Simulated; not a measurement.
Single-point calculation of AlH

The run: single-point calculation of AlH. Method and program: r2SCAN/cc-pVTZ, RKS.

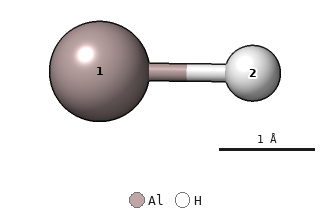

Figure 1. The structure (ball-and-stick view, seen at an oblique angle; atoms are numbered from 1 in the order of the input). Sticks mark near contacts.

**The input**
```yaml
crystal:
  periodic: [false, false, false]
  atoms:
    - {symbol: Al, position_ang: [0.000000, 0.000000, -0.806740]}
    - {symbol: H, position_ang: [0.000000, 0.000000, 0.806740]}
basis:
  gaussian:
    orbitals: cc-pVTZ
hamiltonian:
  xc: {name: r2SCAN}
```

Machine: 1 thread of Intel Xeon @ 2.50GHz (Skylake/Cascade Lake), 189 GiB of memory available, shared host.

Run as:
```bash
dft run molecule.yaml --threads 1 --pin off --max-ram 2610MiB --events-out events.jsonl --progress --plain --runs-dir runs
```

**What the program printed**
```
Functional definition: r2SCAN
  name "r2SCAN"
  parameter k0 = 0.174
  parameter k1 = 0.065
  parameter a1 = 4.9479
  exchange = r2scan_x(k0 = k0, k1 = k1, a1 = a1)
  correlation = r2scan_c
333 factors; their error is unknown
mean field evaluation 1: about -6610.3487 eV, gradient 1.1e1 eV
mean field evaluation 2: about -6610.6180 eV, gradient 6.4e0 eV
mean field evaluation 4: about -6610.8488 eV, gradient 1.3e-1 eV
mean field evaluation 8: about -6610.8422 eV, gradient 7.1e-3 eV
mean field -6610.84224008 eV, -242.9439713333 hartree, gradient 6.5e-6 eV, S^2 0.000000; 0 other end points of the search recorded, 0 dependent functions left out
reference -6610.84224900 eV, -242.9439716610 hartree; 7, 7 occupied and 41, 41 virtual orbitals, 333 factors
Total energy: -6610.84224900 eV, -242.9439716610 hartree
```

**Results in brief**

```csv
quantity,value
outcome,converged
total energy,−242.943972 hartree
basis functions,48
SCF solution under orbital rotations,stable
wall time,1.3 s
peak memory,0.085 GiB
```
